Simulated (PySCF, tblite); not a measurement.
# C3H7BO: geometry, infrared bands, NMR shifts and spin-spin couplings, part 2 of 2

tblite 0.8.0 and PySCF 2.14.0. Atoms count from 0.

### 5 J couplings: B3LYP/pcJ-1

The job: settings as JSON, then the geometry in Å.

```
{"job": {"kind": "j", "xc": "B3LYP", "basis": "pcJ-1"}, "charge": 0, "multiplicity": 1}
B     -0.525773     1.363056     0.172450
C     -1.133965    -0.114446     0.175865
C      0.077294    -0.929396    -0.311054
C      1.285143    -0.018528    -0.035085
O      0.799207     1.312207     0.047677
H     -1.058546     2.395031     0.279297
H     -1.413268    -0.410783     1.189311
H     -2.009316    -0.277885    -0.449468
H     -0.005819    -1.108546    -1.383818
H      0.181430    -1.890196     0.190168
H      2.041805    -0.062784    -0.823005
H      1.763006    -0.258416     0.921635
```

Level: B3LYP/pcJ-1 indirect spin-spin coupling, non-relativistic, gas phase.

The program printed:

```text
coarse grid: 9776 points
cycle   1  E = -218.5265457310  dE =  5.412e-01  |g| = 6.659e-01  |ddm| = 2.675e+00
cycle   2  E = -218.3869074137  dE =  1.396e-01  |g| = 1.098e+00  |ddm| = 1.176e+00
cycle   3  E = -218.6093717601  dE = -2.225e-01  |g| = 1.356e-01  |ddm| = 7.738e-01
cycle   4  E = -218.6126526809  dE = -3.281e-03  |g| = 5.282e-02  |ddm| = 1.255e-01
cycle   5  E = -218.6132807802  dE = -6.281e-04  |g| = 7.786e-03  |ddm| = 4.268e-02
cycle   6  E = -218.6132931311  dE = -1.235e-05  |g| = 1.427e-03  |ddm| = 7.375e-03
cycle   7  E = -218.6132936072  dE = -4.760e-07  |g| = 3.669e-04  |ddm| = 1.620e-03
final grid: 93648 points
cycle   8  E = -218.6632393715  dE = -1.193e-04  |g| = 6.333e-03  |ddm| = 2.075e-02
cycle   9  E = -218.6632320718  dE =  7.300e-06  |g| = 8.520e-03  |ddm| = 1.007e-02
cycle  10  E = -218.6632476615  dE = -1.559e-05  |g| = 1.150e-03  |ddm| = 6.014e-03
cycle  11  E = -218.6632477952  dE = -1.337e-07  |g| = 7.488e-04  |ddm| = 1.162e-03
cycle  12  E = -218.6632478989  dE = -1.037e-07  |g| = 4.119e-05  |ddm| = 4.615e-04
cycle  13  E = -218.6632478993  dE = -3.688e-10  |g| = 1.442e-05  |ddm| = 5.371e-05
converged SCF energy = -218.6632478993

Indirect spin-spin couplings (Hz)
  i      j    bonds     total        FC       PSO       DSO        SD
  0 B    1 C    1     48.769    49.815    -1.728     0.262     0.420
  0 B    2 C    2     -0.298    -0.176    -0.104     0.025    -0.042
  0 B    3 C    2      2.114     2.390    -0.195    -0.072    -0.010
  0 B    4 O    1     -2.448    -9.822     8.005    -0.112    -0.519
  0 B    5 H    1    155.490   155.491    -1.436     0.978     0.457
  0 B    6 H    2     -4.222    -4.361     0.059    -0.081     0.161
  0 B    7 H    2     -2.071    -2.019     0.008    -0.190     0.129
  0 B    8 H    3      0.119     0.254     0.144    -0.243    -0.035
  0 B    9 H    3      4.907     5.067     0.437    -0.567    -0.029
  0 B   10 H    3      4.731     4.915     0.608    -0.776    -0.016
  0 B   11 H    3      0.927     1.198     0.300    -0.536    -0.035
  1 C    2 C    1     29.507    29.382    -0.076     0.202         -
  1 C    3 C    2      2.498     2.749    -0.268     0.017         -
  1 C    4 O    2      1.343     0.460     0.877     0.006         -
  1 C    5 H    2     18.939    19.130    -0.006    -0.186         -
  1 C    6 H    1    123.763   121.479     1.493     0.791         -
  1 C    7 H    1    135.728   133.657     1.311     0.760         -
  1 C    8 H    2     -2.748    -2.782     0.182    -0.148         -
  1 C    9 H    2     -3.299    -3.337     0.252    -0.214         -
  1 C   10 H    3      4.752     4.833     0.374    -0.456         -
  1 C   11 H    3     -0.176    -0.125     0.158    -0.208         -
  2 C    3 C    1     33.677    33.964    -0.514     0.227         -
  2 C    4 O    2     -0.040    -0.261     0.215     0.007         -
  2 C    5 H    3      2.423     2.430     0.376    -0.383         -
  2 C    6 H    2     -3.625    -3.619     0.135    -0.141         -
  2 C    7 H    2     -2.379    -2.395     0.186    -0.170         -
  2 C    8 H    1    134.186   132.410     0.925     0.852         -
  2 C    9 H    1    139.625   137.910     0.887     0.827         -
  2 C   10 H    2     -1.056    -0.959     0.076    -0.174         -
  2 C   11 H    2     -0.446    -0.325     0.025    -0.147         -
  3 C    4 O    1     20.204    21.073    -0.749    -0.120         -
  3 C    5 H    3     11.249    11.293     0.485    -0.528         -
  3 C    6 H    3     -0.426    -0.326     0.086    -0.185         -
  3 C    7 H    3      6.694     6.727     0.399    -0.433         -
  3 C    8 H    2     -3.927    -3.739    -0.112    -0.077         -
  3 C    9 H    2      2.215     2.271     0.047    -0.103         -
  3 C   10 H    1    153.533   152.642    -0.037     0.928         -
  3 C   11 H    1    148.226   147.263     0.012     0.951         -
  4 O    5 H    2    -21.454   -22.547     0.971     0.122         -
  4 O    6 H    3     -1.089    -1.250    -0.008     0.168         -
  4 O    7 H    3     -2.621    -2.793    -0.071     0.242         -
  4 O    8 H    3      0.231     0.249    -0.160     0.142         -
  4 O    9 H    3     -2.884    -3.050    -0.107     0.273         -
  4 O   10 H    2     -8.278    -7.931    -0.439     0.092         -
  4 O   11 H    2     -5.303    -4.863    -0.530     0.091         -
  5 H    6 H    3     -0.805    -0.735     0.898    -0.968         -
  5 H    7 H    3     -0.036     0.036     0.675    -0.747         -
  5 H    8 H    4     -0.194    -0.086     1.211    -1.319         -
  5 H    9 H    4     -0.403    -0.298     1.645    -1.750         -
  5 H   10 H    4     -0.954    -0.825     1.742    -1.870         -
  5 H   11 H    4     -1.251    -1.110     1.551    -1.692         -
  6 H    7 H    2    -19.340   -19.552     2.514    -2.302         -
  6 H    8 H    3     12.265    12.380     2.454    -2.569         -
  6 H    9 H    3     12.098    12.174    -0.221     0.145         -
  6 H   11 H    4      0.601     0.710     0.067    -0.175         -
  7 H    8 H    3     11.226    11.305    -0.302     0.223         -
  7 H    9 H    3      0.644     0.796     1.406    -1.557         -
  7 H   10 H    4     -0.426    -0.312     1.564    -1.678         -
  7 H   11 H    4      0.202     0.303     1.911    -2.013         -
  8 H    9 H    2    -12.704   -12.850     2.501    -2.355         -
  8 H   10 H    3     10.635    10.711    -0.374     0.299         -
  8 H   11 H    3     11.417    11.576     2.410    -2.569         -
  9 H   10 H    3      1.115     1.253     1.388    -1.527         -
  9 H   11 H    3      7.792     7.850    -0.281     0.223         -
 10 H   11 H    2    -10.798   -10.832     2.282    -2.248         -
```

Run time: 38 s. Hardware: 1 thread of Arm Neoverse N1, shared host; peak memory 0.8 GiB.

Couplings of 1 Hz or more, nine at most for each number of bonds, with means over like pairs (isotopes 11B, 13C, 1H, 17O):

| pair | bonds | J (Hz) | Fermi contact (Hz) | dihedral (°) |
| --- | --- | --- | --- | --- |
| B0–H5 | 1 | 155.5 | 155.5 | – |
| C3–H10 | 1 | 150.9 | 150.0 | – |
| C2–H8 | 1 | 136.9 | 135.2 | – |
| C1–H6 | 1 | 129.7 | 127.6 | – |
| B0–C1 | 1 | 48.8 | 49.8 | – |
| C2–C3 | 1 | 33.7 | 34.0 | – |
| C1–C2 | 1 | 29.5 | 29.4 | – |
| C3–O4 | 1 | 20.2 | 21.1 | – |
| B0–O4 | 1 | -2.4 | -9.8 | – |
| O4–H5 | 2 | -21.5 | -22.5 | – |
| H6–H7 | 2 | -19.3 | -19.6 | – |
| C1–H5 | 2 | 18.9 | 19.1 | – |
| H8–H9 | 2 | -12.7 | -12.8 | – |
| H10–H11 | 2 | -10.8 | -10.8 | – |
| O4–H10 | 2 | -6.8 | -6.4 | – |
| B0–H6 | 2 | -3.1 | -3.2 | – |
| C1–H8 | 2 | -3.0 | -3.1 | – |
| C2–H6 | 2 | -3.0 | -3.0 | – |
| H6–H9 | 3 | 11.7 | 11.7 | 25 |
| C3–H5 | 3 | 11.2 | 11.3 | 178 |
| H8–H10 | 3 | 9.2 | 9.3 | -24 |
| H6–H8 | 3 | 6.5 | 6.6 | – |
| H8–H11 | 3 | 6.3 | 6.4 | – |
| C3–H6 | 3 | 3.1 | 3.2 | – |
| B0–H10 | 3 | 2.8 | 3.1 | – |
| B0–H8 | 3 | 2.5 | 2.7 | – |
| C2–H5 | 3 | 2.4 | 2.4 | 168 |
| H5–H10 | 4 | -1.1 | -1.0 | – |

Where two rows join the same classes of atoms, they are the two kinds of pair (J and J′ of an AA′XX′ pattern), each a mean over its own pairs alone.

The spin-dipole term was solved for some atoms only; pairs without it lack that part.

The response was solved for the nuclei of B, C, H alone, so couplings that need other nuclei can be missing.

Quadrupole couplings from the field gradients of the same density:

| atom | isotope | eQq/h (MHz) | η |
| --- | --- | --- | --- |
| O4 | 17O | -8.256 | 0.35 |
| B0 | 11B | 4.087 | 0.37 |

Joined with the shifts from before (PBE0/pcSseg-1, scaled to CDCl3 for protons on carbon, raw for the others), the couplings predict the line list below for 300 MHz. H–H couplings in it are scaled by factors fitted to measured ones, so they differ from the table. Couplings to quadrupolar nuclei are left out.

¹H NMR δ 5.33 (br, 1H), 4.43 (m, 2H), 1.83 (m, 2H), 1.31 (m, 2H).

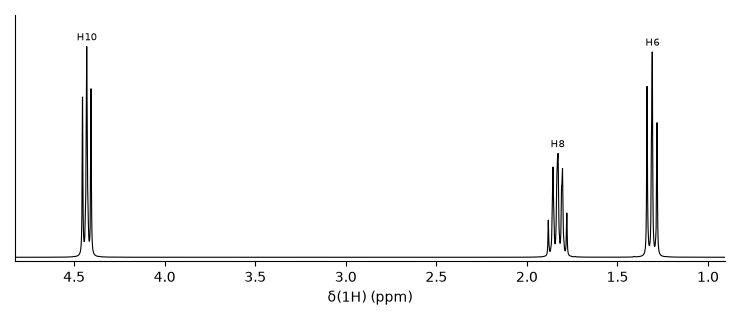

Simulated proton spectrum at 300 MHz, by exact diagonalisation of each spin system; lines 1.2 Hz wide, exchangeable protons uncoupled, protons on B, Al or Ga left out.

### 6 Results

What follows sums up all 2 parts.

```
                                                              quantity                       value
                             strongest single infrared mode (GFN2-xTB)       2680 cm⁻¹, 151 km/mol
                                          zero-point energy (GFN2-xTB)               62.3 kcal/mol
                                ¹³C shifts against TMS (PBE0/pcSseg-1)        78.0, 26.2, 23.0 ppm
¹H shifts against TMS (PBE0/pcSseg-1, means over atoms taken as alike)  5.33, 4.59, 1.83, 1.27 ppm
                           ¹¹B shifts against BF3·OEt2 (PBE0/pcSseg-1)                    49.7 ppm
                                ¹⁷O shifts against H2O (PBE0/pcSseg-1)                   228.8 ppm
                                 surface potential, least and greatest          -1.38 V and 0.82 V
                           largest coupling of the table (B3LYP/pcJ-1)     ¹J(B,H) B0–H5, 155.5 Hz
```

What this shows: Relaxing lowered the energy by 0.865 eV in 48 steps; the close pair that moved most is B0–O4, from 1.459 to 1.332 Å. No mode is imaginary among the 30: a minimum at this level. The strongest single mode, at 2680 cm⁻¹, moves mainly H5. Unscaled tight-binding wavenumbers are off by several per cent, some by more. Its intensities can rank the bands wrongly. The most deshielded carbon is C3 (sp3 CH2 bonded to O), at 78.0 ppm: deshielded by the electronegative neighbour. At PBE0/pcSseg-1: The largest span, 406 ppm, is at O4, where the paramagnetic term is -285 ppm. In the run at B3LYP/pcJ-1, the largest coupling of the table is B0–H5, 155.5 Hz, of which the Fermi-contact term gives 155.5 Hz. Couplings across rotatable bonds belong to this one conformer; where others are populated, the observed values are averages.
